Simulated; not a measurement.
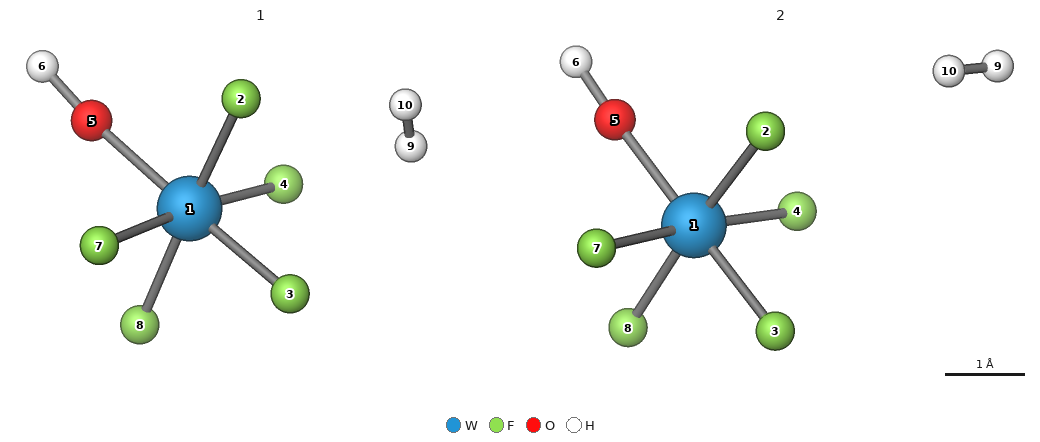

Two geometries of WH₃OF₅, drawn at one scale. One is the start of a relaxation, the other its converged end. A ball-and-stick model, seen at a tilt.

The calculation used an electronic-structure code, RKS B3LYP-D4/def2-SVP. Settings: no spin polarisation; force threshold 0.03 eV/Å; at most 50 steps.

Q: Which geometry has the lower energy?

A: Structure 2 is the relaxed one. The run was meant to prepare an end point of a later path (reaction) calculation, from a guessed geometry; whether the relaxed structure still is that end point isn't judged here. H9 moves most after the best rigid fit: 1.33 Å. By element the largest moves are H 1.33 Å, F 0.65 Å, W 0.29 Å, O 0.06 Å. Near-neighbour distances that change, for instance: W1–H9 2.936 → 4.368 Å, H9–H10 0.715 → 0.761 Å, W1–F2 1.857 → 1.864 Å. Among the angles between lasting bonds that change: W1–O5–H6 169.5° → 177.2°, F2–W1–F4 93.4° → 90.3°. After 20 accepted moves (22 points after the start) the energy has fallen by 6.14 kcal/mol. The largest force component goes from 1.6 to 0.0079 eV/Å. The line search rejected the trial steps at points 5, 8 of the run, counted from 0. The forces were under the threshold at step 7 (counted from 0), but the run went on from there. The run took 71 s on 4 threads of Arm Neoverse V1, with other jobs on the host, peak memory 0.36 GiB.
